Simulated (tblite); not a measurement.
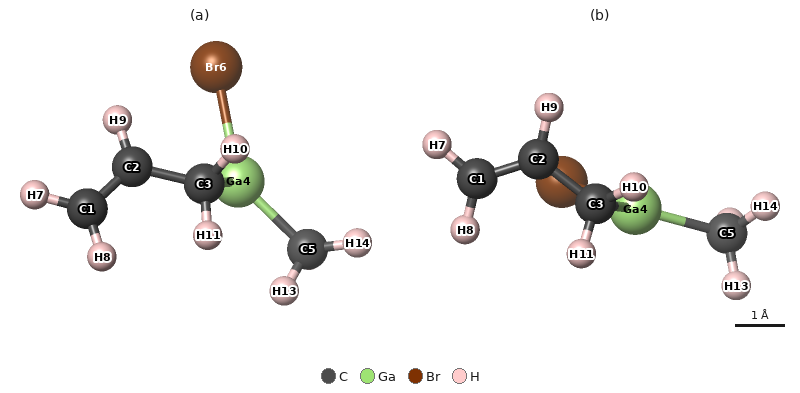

The structure of C4H8BrGa before (left) and after (right) a relaxation, at one scale.

Style: ball-and-stick. Shown at a tilt.

All numbers below come from GFN2-xTB geometry optimisation, gas phase (tblite 0.8.0). 

What changed between the two?

Answer. After 159 geometry steps the energy has fallen by 1.111 eV. The Br atom moves most after the best rigid fit: 2.67 Å. By element the largest moves are Br 2.67 Å, H 1.26 Å, C 0.68 Å, Ga 0.67 Å. Among the contacts that change: Br–Ga 2.472 → 2.313 Å, C–Ga 1.942 → 2.091 Å, C–Ga 1.982 → 2.057 Å, C–H 1.112 → 1.076 Å. Bond angles that change, for instance: C–Ga–C 104.3° → 132.4°, C–Ga–Br 141.9° → 113.9°, Ga–C–H 125.0° → 111.5°. Among other motions, groups turn about C–C by about 25°.

Timing: the GFN2-xTB geometry optimisation behind this (14 atoms in its input) took 1.8 s on one thread of Arm Neoverse N1, with a peak memory of 0.18 GiB. The host was shared, so the time is rough.
